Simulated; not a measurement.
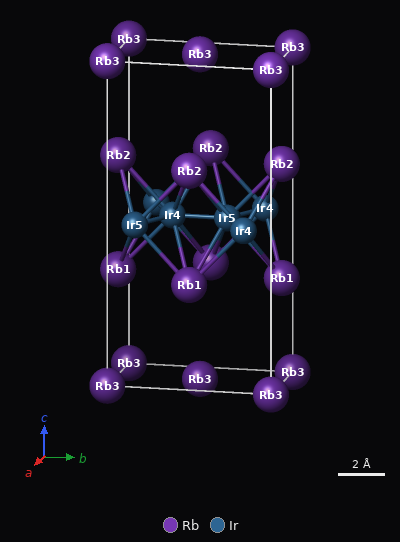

Fig. 1: The structure (ball-and-stick view of the cell 2 times as large as that of the calculation, set on its symmetry axes, seen slightly off an axis; atoms are numbered from 1 in the order of the input). An atom can appear more than once, as a periodic image.

**Single-point calculation of Rb$_{3}$Ir$_{2}$**

Rb$_{3}$Ir$_{2}$ (Cmmm, 5 atoms in the cell), computed with DFT, PBE, plane waves, PAW, no spin polarisation.

The structure was made by a generator, so it may or may not be a known phase. Figures and captions count atoms from 1; the log counts them from 0 in places.

Input
```yaml
crystal:
  lattice:
    - [2.1336888694, -3.6742293245, 0.0]
    - [2.1336888694, 3.6742293245, 0.0]
    - [0.0, 0.0, 14.6302489769]
  atoms:
    - { symbol: Rb, position: [0.5, 0.5, 0.3241434984] }
    - { symbol: Rb, position: [0.5, 0.5, 0.6758565016] }
    - { symbol: Rb, position: [0.0, 0.0, 0.0] }
    - { symbol: Ir, position: [0.167572272, 0.832427728, 0.5] }
    - { symbol: Ir, position: [0.832427728, 0.167572272, 0.5] }
basis:
  ecutwfc: 420
kpoints:
  mp_grid: { grid: [10, 10, 4] }
hamiltonian:
  xc: pbe
scf:
  occupations: { method: cold, width: 0.1 }
  mixing: { preconditioner: resta }
output:
  forces: true
  eigenvalues: true
  stress: true
```

Run on 1 thread of INTEL XEON PLATINUM @ 2.30GHz (Emerald Rapids), 24 GiB of memory available, shared host.

Run as:
```bash
dft run input.yaml --threads 1 --pin off --max-ram 2560MiB --backend cpu --events-out ev --progress --plain --runs-dir out
```

The program's output
```
Engine: dft, x86_64-unknown-linux-gnu
Pseudopotentials: kind: paw
Pseudopotential: Rb, paw, valence charge 9, recommended cutoff 420 eV (normal), Rb.paw
Pseudopotential: Ir, paw, valence charge 17, recommended cutoff 420 eV (normal), Ir.paw
Functional definition: PBE
  parameter kappa = 0.804
  parameter beta = 0.06672455060314922
  exchange = pbe_x(kappa = kappa, mu = beta*pi^2/3)
  correlation = pbe_c(beta = beta)
Crystal: 5 atoms, lattice volume = 229.392 Å³
Basis set: ecut = 420 eV, 4503 PW (Γ), exchange–correlation on 60×60×200 points (8 copies of the dense FFT grid, shifted against one another)
Bands: 37, of which v1, the nominal top of the filled ones, is band 31 counted from 1 (30 counted from 0)
Symmetry: 8 space group operations
Space group: Cmmm (ITA 65), of the structure as read, at distance tolerance 6.1e-5 Å
k-points: 93 of 400
Non-local potential: Rb, projectors of the file, l = 0: 3, l = 1: 2, l = 2: 2
Non-local potential: Ir, projectors of the file, l = 0: 3, l = 1: 2, l = 2: 2, l = 3: 1
PAW form: soft (Blöchl's): semilocal exchange-correlation on the pseudo side does not see the compensation charge
PAW one-centre angular grid: Rb, 110 points (default); XC on 64 Gauss nodes
PAW one-centre angular grid: Ir, 590 points (default); XC on 64 Gauss nodes
Initial density: superposition of atomic densities (neutral atoms: chi_scale 0, normalization atom), corrected by the library's trained network
Initial wavefunctions: pseudopotential atomic-orbital guess
Functional: x = pbe(κ = 0.804, μ = 0.2195149727645171), c = pbe(β = 0.06672455060314922)
SCF iter   1: F=—  HF=-33670.970025 eV  |F-HF|=—  |Δ(HF+E_count)|=         —  Δρ=6.09e-3  dr2=4.53e-1  ethr=1.77e-3  ⟨swp⟩=6.7  Hψ=14071  notcnv=0
preconditioner: resta → none: no Penn estimate of ε∞ (the spectrum reads as a metal's), so the residual is mixed unfiltered; type scf.mixing.eps_inf to filter at a value of your own  [metal: Δε(μ)=0.019 eV  Ē_g=8.476 eV  σ=0.100 eV  W_gap=0.13  ℏωp=15.3 eV]
SCF iter   2: F=—  HF=-33672.780447 eV  |F-HF|=—  |Δ(HF+E_count)|=    1.81e0  S|Δr|=    0.00e0  Δρ=3.39e-2  dr2=3.27e1  ethr=7.43e-4  ⟨swp⟩=3.7  Hψ=7037  notcnv=0  defer=70  recentre
SCF iter   3: F=—  HF=-33670.953269 eV  |F-HF|=—  |Δ(HF+E_count)|=    1.83e0  S|Δr|=    0.00e0  Δρ=3.94e-3  dr2=8.02e-2  ethr=7.43e-4  ⟨swp⟩=3.6  Hψ=8798  notcnv=0  defer=102
SCF iter   4: F=—  HF=-33670.948622 eV  |F-HF|=—  |Δ(HF+E_count)|=   4.65e-3  S|Δr|=    0.00e0  Δρ=1.78e-3  dr2=1.26e-2  ethr=1.31e-4  ⟨swp⟩=1.3  Hψ=3516  notcnv=0  defer=90
SCF iter   5: F=—  HF=-33670.948243 eV  |F-HF|=—  |Δ(HF+E_count)|=   3.80e-4  S|Δr|=    0.00e0  Δρ=6.32e-4  dr2=2.55e-3  ethr=2.06e-5  ⟨swp⟩=1.1  Hψ=3336  notcnv=0  defer=90
SCF iter   6: F=—  HF=-33670.948289 eV  |F-HF|=—  |Δ(HF+E_count)|=   4.59e-5  S|Δr|=    0.00e0  Δρ=2.77e-4  dr2=1.37e-3  ethr=4.18e-6  ⟨swp⟩=1.1  Hψ=3334  notcnv=0  defer=90
SCF iter   7: F=—  HF=-33670.948254 eV  |F-HF|=—  |Δ(HF+E_count)|=   3.46e-5  S|Δr|=    0.00e0  Δρ=1.02e-4  dr2=2.70e-4  ethr=2.25e-6  ⟨swp⟩=1.0  Hψ=3338  notcnv=0  defer=89
SCF iter   8: F=—  HF=-33670.948245 eV  |F-HF|=—  |Δ(HF+E_count)|=   9.35e-6  S|Δr|=    0.00e0  Δρ=1.81e-5  dr2=6.97e-6  ethr=4.42e-7  ⟨swp⟩=1.0  Hψ=3330  notcnv=0  defer=89
SCF iter   9: F=—  HF=-33670.947673 eV  |F-HF|=—  |Δ(HF+E_count)|=   5.72e-4  S|Δr|=    0.00e0  Δρ=3.99e-6  dr2=3.82e-7  ethr=1.14e-8  ⟨swp⟩=1.1  Hψ=3491  notcnv=0  defer=98
SCF iter  10: F=-33670.947673 eV  HF=-33670.947673 eV  |F-HF|=1.57e-9  |Δ(HF+E_count)|=   3.57e-8  S|Δr|=    0.00e0  Δρ=9.12e-7  dr2=3.20e-9  ethr=1.64e-10  ⟨swp⟩=10.3  Hψ=13829  notcnv=0
SCF 1 converged in 10 iterations: F = -33670.947673 eV  dr2 = 3.20e-9
  greatest PAW one-centre occupation: 1.000 electrons in one spin orbital (limit 2), on the Ir atom at site 4 (counted from 0), in its partial waves of l = 0
```

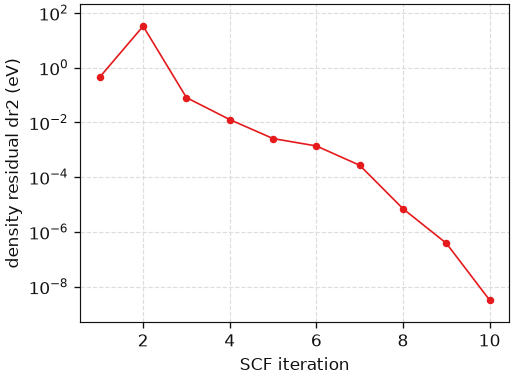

Fig. 2: Convergence of the self-consistent field: density residual dr2 against the SCF iteration. The residual comes down, with one marked jump up, by a factor of about 70, at step 2.

```
SCF converged after 10 iterations
Stability not checked: this state was not tested for a lower state beside it, because cold or Methfessel-Paxton smearing, or corrected tetrahedra, fill the levels in a way that the test cannot read (fill_not_monotonic; see scf.lower_state_search)
Free energy (F): -33670.947673 eV
Harris-Foulkes:  -33670.947673 eV  (|F-HF|=1.57e-9)
Internal energy: -33670.948130 eV  (E = F + TS)
E sigma→0 (E₀):  -33670.947825 eV
Entropy (-TS):   0.000457 eV (0.091 meV/atom)
Fermi energy:    5.663853 eV
--- Per-component energies (eV) ---
  E_band       = -1051.995226
  E_kinetic    = 1813.986573
  E_local      = -16386.489405  (includes V_loc(G=0)·N_el)
  E_nonlocal   = 670.244507
  E_hartree    = 7214.782081
  E_xc         = -922.273829
  E_vxc        = -1003.530757  (∫ρ·V_xc dr)
  E_paw        = -26301.447650  (= ΣΔE_a)
  E_vpaw       = -575.775546  (= ΣTr[D̂ρ^β])
  E_aug_tail   = 0.000117  (compensation charges beyond the density's cutoff)
  E_ewald      = 240.249477
  E_smearing   = 0.000457  (= −TS)
  E_closure    = -0.000000  (closes the sum)
  Σ components = -33670.947673   (vs F -33670.947673, Δ=0.00e0)
--- Forces (eV/Å), atoms counted from 1 ---
  atom   1  Rb     0.00000000     0.00000000     0.00342758
  atom   2  Rb     0.00000000     0.00000000    -0.00342758
  atom   3  Rb     0.00000000     0.00000000     0.00000000
  atom   4  Ir     0.00000000    -0.03411690     0.00000000
  atom   5  Ir     0.00000000     0.03411690     0.00000000
  max |Σ_I F_I| component: 9.86e-32 eV/Å
--- Stress (GPa, compression-positive) ---
        0.030728       0.000000       0.000000
        0.000000      -0.041131       0.000000
        0.000000       0.000000       0.004145
  P = ⅓ Tr σ = -0.0021 GPa (-0.021 kbar)
--- Band table (eV; the first three rows and the last of 93) ---
  k-point 0: bands = ["-86.3534", "-86.2305", "-43.6651", "-43.6318", "-42.9958", "-42.9219", "-42.9193", "-42.8208", "-23.3716", "-22.0584", "-22.0571", "-7.4663", "-7.3187", "-7.3138", "-6.2510", "-6.1642", "-6.0536", "-6.0524", "-6.0484", "-6.0475", "-0.5674", "2.5143", "2.5806", "2.5928", "2.9314", "3.0027", "3.1368", "3.2170", "3.8141", "4.5031", "5.2503", "5.2887", "5.3427", "6.2662", "6.3660", "8.4896", "9.4926"]
  k-point 1: bands = ["-86.3534", "-86.2305", "-43.6651", "-43.6318", "-42.9958", "-42.9219", "-42.9193", "-42.8208", "-23.3716", "-22.0584", "-22.0571", "-7.4663", "-7.3187", "-7.3138", "-6.2506", "-6.1646", "-6.0536", "-6.0524", "-6.0484", "-6.0475", "-0.5672", "2.5143", "2.5806", "2.5978", "2.9314", "3.0027", "3.1368", "3.2170", "3.7383", "4.6999", "5.2503", "5.2887", "5.3427", "5.7370", "6.8810", "8.2932", "9.5723"]
  k-point 2: bands = ["-86.3534", "-86.2305", "-43.6651", "-43.6318", "-42.9958", "-42.9219", "-42.9193", "-42.8208", "-23.3716", "-22.0584", "-22.0571", "-7.4663", "-7.3187", "-7.3138", "-6.2502", "-6.1650", "-6.0536", "-6.0524", "-6.0484", "-6.0475", "-0.5670", "2.5143", "2.5806", "2.6028", "2.9314", "3.0027", "3.1368", "3.2170", "3.6789", "5.0132", "5.2503", "5.2887", "5.3240", "5.3427", "7.2001", "8.0603", "9.6225"]
  k-point 92: bands = ["-86.3139", "-86.2704", "-43.7185", "-43.4548", "-43.1052", "-42.9393", "-42.8779", "-42.8614", "-23.3453", "-22.0306", "-22.0303", "-7.6782", "-7.4063", "-7.4032", "-6.4492", "-6.4293", "-6.1460", "-6.1402", "-6.1317", "-6.1098", "0.8348", "1.2478", "1.5418", "2.1351", "2.6115", "3.5595", "4.0661", "4.2489", "4.4942", "6.0056", "6.1818", "6.2226", "6.6623", "6.8375", "7.5892", "7.7685", "7.9803"]
```

Summary

- outcome: converged
- space group (tolerance 0.01 Å): Cmmm (65)
- electrons treated: 61
- free energy: −33670.9477 eV
- Fermi energy: 5.664 eV
- gap on the k-point mesh: none (metallic)
- pressure: 0.00 GPa
- largest force (length of the vector): 0.034 eV/Å
- wall time: 20 s
- peak memory: 0.91 GiB

Notes

Settings chosen away from the usual ones: scf.occupations.method set to cold (from gaussian); scf.mixing.preconditioner set to resta. Spin–orbit coupling is left out, which matters for Ir.
